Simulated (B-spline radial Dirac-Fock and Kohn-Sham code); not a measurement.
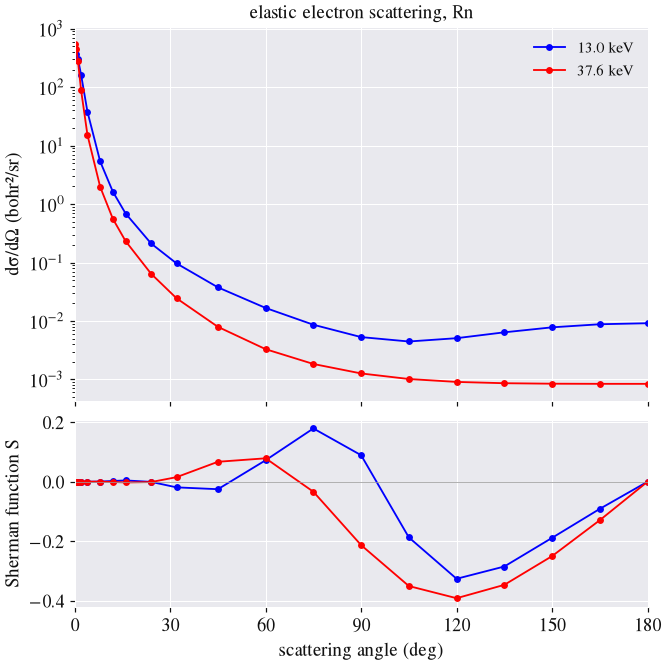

Differential cross section for elastic electron scattering and the Sherman function against angle at 13.0 keV and 37.6 keV, computed at the marked angles. System: neutral radon. Method: Dirac partial waves in the static Dirac–Fock field with Furness–McCarthy exchange, no polarisation or absorption (computed with a radial B-spline solver).

Q: How polarised can the scattered electrons become at 13.0 keV?

A: The Sherman function reaches −0.33 near 120° on this grid. Near a deep minimum it can peak far higher between the marked angles.

Q: Where are the minima at 13.0 keV?

A: Near 105° (0.0045 bohr²/sr), to the spacing of the grid.

Q: By what factor does the cross section at 13.0 keV drop from 0° to 180°?

A: From 400 to 0.0092 bohr²/sr, a factor of 44000.
